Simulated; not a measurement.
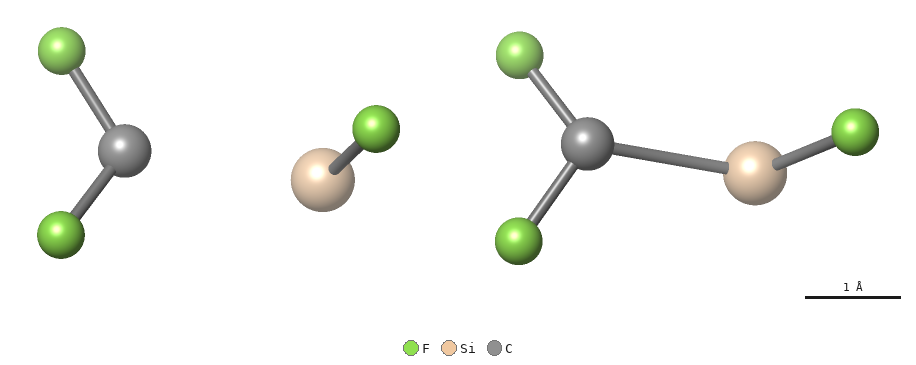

Two geometries of SiCF$_{3}$ (charge +1), drawn at one scale. One is the start of a relaxation, the other its converged end. The picture is a ball-and-stick view, seen at a tilt.

Computed with an electronic-structure code, RKS PBE0-D4/def2-TZVP. Set-up: force threshold 0.005 eV/Å; at most 200 steps.

> Which one is relaxed?

The left one is the relaxed one. The atom that moves furthest after the best rigid fit is the Si atom (0.34 Å). By element the largest moves are Si 0.34 Å, F 0.24 Å, C 0.21 Å. Some distances before and after: C–Si 1.947 → 2.243 Å, C–F 1.279 → 1.254 Å, F–Si 1.566 → 1.571 Å. Over 9 accepted moves (10 points after the start) the energy falls by 8.57 kcal/mol. Largest force component: 2 eV/Å at the start, 0.00082 eV/Å at the end. The line search rejected the trial step at point 9 of the run, counted from 0.

Run time: the PBE0-D4/def2-TZVP relaxation behind this (5 atoms in its input) took 31 s of wall time on 2 threads of Intel Xeon Platinum 8259CL. The host was shared with other jobs. The program was a development build.
